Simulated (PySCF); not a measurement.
**Geometry relaxation of SiBrF₄ (charge −1)**

- system: SiBrF₄, charge −1
- method: PBE0-D3(BJ)/def2-SVPD geometry optimisation, gas phase (PySCF 2.14.0)

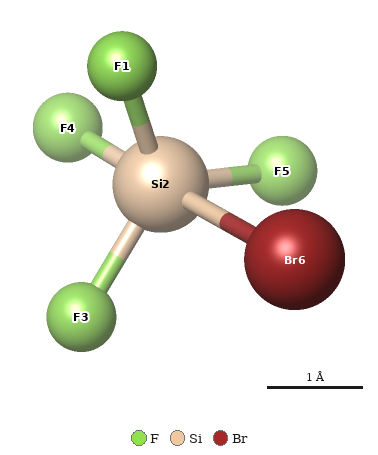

Fig. 1: The structure as given in the input (ball-and-stick view, seen at a tilt; atoms are numbered from 1 in the order of the input).

Key numbers:

| quantity | value |
| --- | --- |
| outcome | converged |
| total energy | −3261.916909 hartree |
| point group | C3v |
| hardware | 1 CPU thread, shared host |
| wall time | 34 s |
| peak memory | 0.69 GiB |

The input:
```
{"job": {"xc": "PBE0", "basis": "def2-SVPD", "d3": "d3bj", "grid": 2, "kind": "geom", "shake": 0.01}, "charge": -1, "multiplicity": 1, "parts": [{"atoms": "0-4", "charge": 0, "multiplicity": 1}, {"atoms": "5-5", "charge": -1, "multiplicity": 1}]}
F      1.218264    -0.117236     1.190722
Si     0.078684    -0.457684     0.069769
F     -1.442375    -0.826773     0.516183
F     -0.300450     1.140586    -0.041242
F      0.480603    -0.470118    -1.504964
Br     0.675036    -2.709334     0.226944
```

The first line tells a small driver script what to run in PySCF; the rest is the geometry in Å.

Launch command:
```bash
OMP_NUM_THREADS=1 python <driver script> task.json out
```

Log:
```
step   0  E = -3261.91411952  max force = 0.021685
step   1  E = -3261.91682825  max force = 0.003666
step   2  E = -3261.91685136  max force = 0.001756
step   3  E = -3261.91688954  max force = 0.000710
step   4  E = -3261.91689643  max force = 0.000704
step   5  E = -3261.91690872  max force = 0.000232
optimisation converged
```

Trajectory as extended XYZ (Å, eV, eV/Å), 6 frames, from step=0 to step=5:
```
6
Properties=species:S:1:pos:R:3:forces:R:3 step=0 energy=-88761.20427
F     1.2183   -0.1172    1.1907    0.3315  -0.0036   0.3850
Si    0.0787   -0.4577    0.0698    0.2287   0.1377   0.1156
F    -1.4424   -0.8268    0.5162   -0.5169  -0.2307   0.1627
F    -0.3004    1.1406   -0.0412   -0.3893   1.1151   0.0221
F     0.4806   -0.4701   -1.5050    0.2066  -0.2261  -0.7202
Br    0.6750   -2.7093    0.2269    0.1395  -0.7923   0.0348
6
Properties=species:S:1:pos:R:3:forces:R:3 step=1 energy=-88761.27798
F     1.2787   -0.1927    1.1579   -0.0468   0.0111  -0.0845
Si    0.1508   -0.4882    0.0022   -0.0743   0.0542   0.0098
F    -1.3750   -0.8959    0.4541    0.0898   0.0385  -0.0529
F    -0.2574    1.1419   -0.0961    0.0687  -0.1885  -0.0026
F     0.5748   -0.5367   -1.5847   -0.0309   0.0559   0.1407
Br    0.7425   -2.8491    0.1463   -0.0065   0.0288  -0.0105
6
Properties=species:S:1:pos:R:3:forces:R:3 step=2 energy=-88761.27861
F     1.2820   -0.1912    1.1539   -0.0010  -0.0550   0.0030
Si    0.1495   -0.4932    0.0073   -0.0221   0.0903  -0.0641
F    -1.3786   -0.8981    0.4447    0.0403   0.0023  -0.0066
F    -0.2503    1.1340   -0.0920   -0.0369  -0.0075   0.0605
F     0.5722   -0.5195   -1.5772    0.0287  -0.0893   0.0189
Br    0.7396   -2.8526    0.1431   -0.0090   0.0593  -0.0117
6
Properties=species:S:1:pos:R:3:forces:R:3 step=3 energy=-88761.27965
F     1.2829   -0.1980    1.1531    0.0224  -0.0145   0.0254
Si    0.1494   -0.4906    0.0066   -0.0115   0.0097  -0.0168
F    -1.3788   -0.8944    0.4387   -0.0195  -0.0365   0.0095
F    -0.2547    1.1340   -0.0782    0.0059   0.0280  -0.0086
F     0.5778   -0.5248   -1.5744    0.0091   0.0285  -0.0216
Br    0.7380   -2.8468    0.1338   -0.0064  -0.0152   0.0121
6
Properties=species:S:1:pos:R:3:forces:R:3 step=4 energy=-88761.27983
F     1.2819   -0.2063    1.1567   -0.0042   0.0262   0.0058
Si    0.1487   -0.4884    0.0065    0.0097  -0.0215  -0.0155
F    -1.3779   -0.9007    0.4380   -0.0151   0.0326  -0.0015
F    -0.2525    1.1376   -0.0766   -0.0040  -0.0181   0.0250
F     0.5794   -0.5170   -1.5745    0.0059   0.0170  -0.0090
Br    0.7347   -2.8458    0.1296    0.0077  -0.0362  -0.0048
6
Properties=species:S:1:pos:R:3:forces:R:3 step=5 energy=-88761.28017
F     1.2808   -0.2093    1.1591   -0.0028  -0.0008  -0.0042
Si    0.1492   -0.4894    0.0062    0.0030   0.0005  -0.0003
F    -1.3791   -0.8993    0.4352   -0.0003   0.0075  -0.0071
F    -0.2518    1.1371   -0.0686   -0.0019  -0.0078   0.0083
F     0.5819   -0.5101   -1.5748    0.0023   0.0025   0.0119
Br    0.7335   -2.8496    0.1226   -0.0004  -0.0019  -0.0085
```

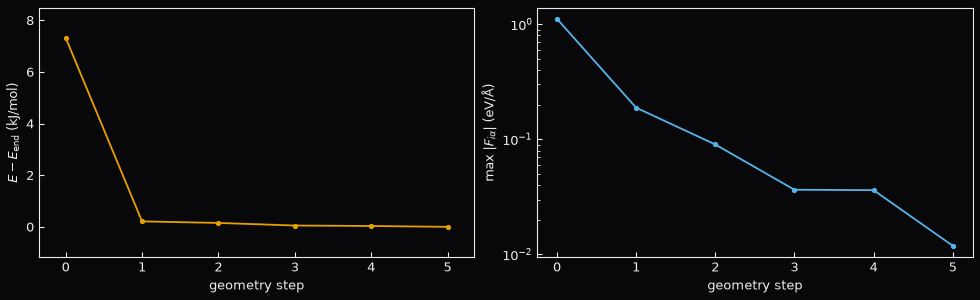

Fig. 2: Progress of the relaxation, step by step (steps are counted from 0).

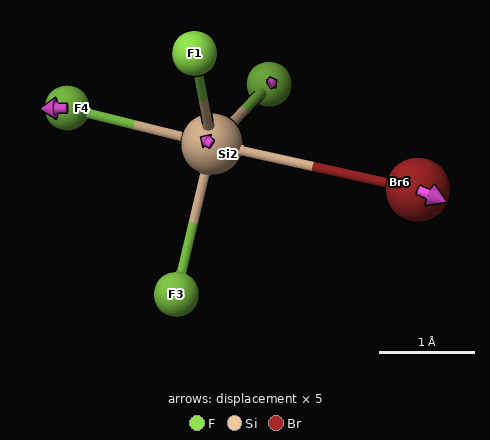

Fig. 3: The starting structure with the displacements as pink arrows, magnified 5 times (ball-and-stick view, seen at a tilt). The two geometries are laid on each other by the best rigid fit. After 5 geometry steps the energy has fallen by 7.32 kJ/mol. Largest force component: 1.1 eV/Å at the start, 0.012 eV/Å at the end. The atom that moves furthest after the best rigid fit is Br6 (0.071 Å). By element the largest moves are Br 0.071 Å, F 0.063 Å, Si 0.031 Å. Distances before and after: Si2–Br6 2.335 → 2.434 Å, Si2–F4 1.646 → 1.677 Å, F1–Si2 1.634 → 1.640 Å. (Atoms are counted from 1 in the order of the input.)

Hardware used: one thread of AMD EPYC 9R45. The machine was shared with other jobs.
